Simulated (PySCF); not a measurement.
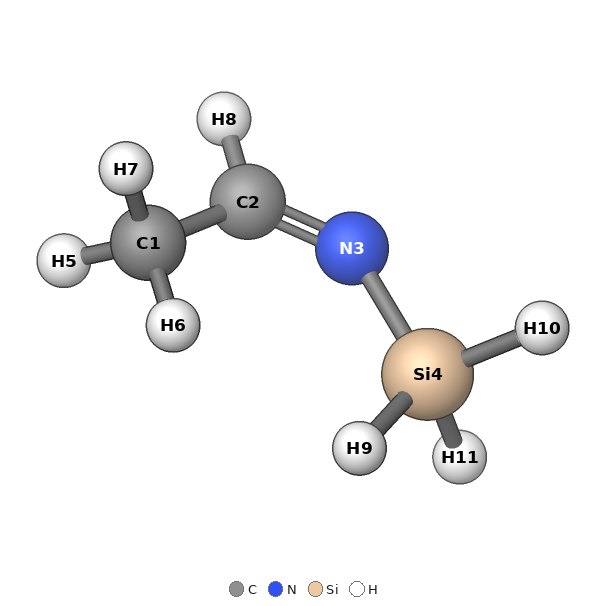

Computed geometry: PBE0-D3(BJ)/def2-SVP optimisation. No frequency run is at hand to confirm it as a minimum. Properties computed with B3LYP/pcJ-1 indirect spin-spin coupling, non-relativistic, gas phase (PySCF 2.14.0). Isotopes: 13C, 1H, 15N, 29Si.

Give the spin–spin coupling constants of these pairs, with the number of bonds between them: C2/N3, N3/Si4, Si4/H10, Si4/H11, C2/Si4, N3/H8, N3/H11, N3/H10, N3/H7, N3/H5, Si4/H8.

```tsv
pair	bonds apart	J (Hz)
C2, N3	1	−10.7
N3, Si4	1	−5.2
Si4, H10	1	−239.1
Si4, H11	1	−239.4
C2, Si4	2	2.6
N3, H8	2	−13.7
N3, H11	2	−7.2
N3, H10	2	−7.1
N3, H7	3	−2.6
N3, H5	3	−2.6
Si4, H8	3	−23.9
```

The B3LYP/pcJ-1 indirect spin-spin coupling run behind this (11 atoms in its input) took 17 s (wall time) on one thread (processor not recorded).
